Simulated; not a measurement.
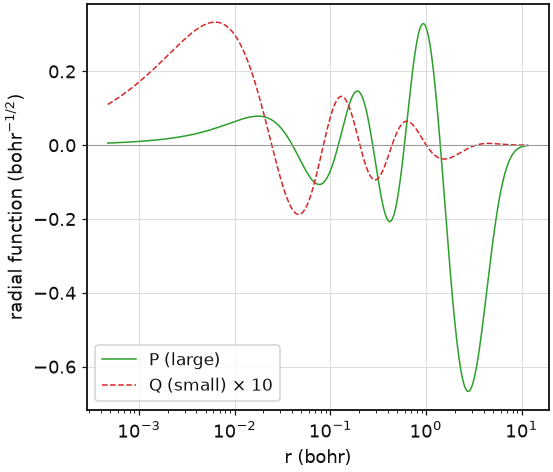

Sg²⁺ (Z = 106, 104 electrons) in the configuration [Rn] 5f14 6d3 7p1 (open shells shared over both j by 2j + 1). Computed with the in-house radial solver: Dirac Kohn-Sham, PBEsol, spin-unpolarised, spherical densities, finite nucleus.

The plot shows the large and small radial components of one occupied spinor.

> Which spinor (n, l, j) is it?

It is 7p1/2. The spinor has κ = 1: the large component has l = 1 and 5 radial nodes (r = 0.0402, 0.121, 0.277, 0.594 and 1.41 bohr), the small one has l = 0. The small component carries 0.0068 % of the norm; ⟨r⟩ = 3.10 bohr and the eigenvalue is −16.6 eV. The nodes of P give n − l − 1 and its extent picks the shell; Q has as many nodes as P for κ < 0 and one more for κ > 0.

The run behind this took 0.24 s of wall time on one thread (processor not recorded).
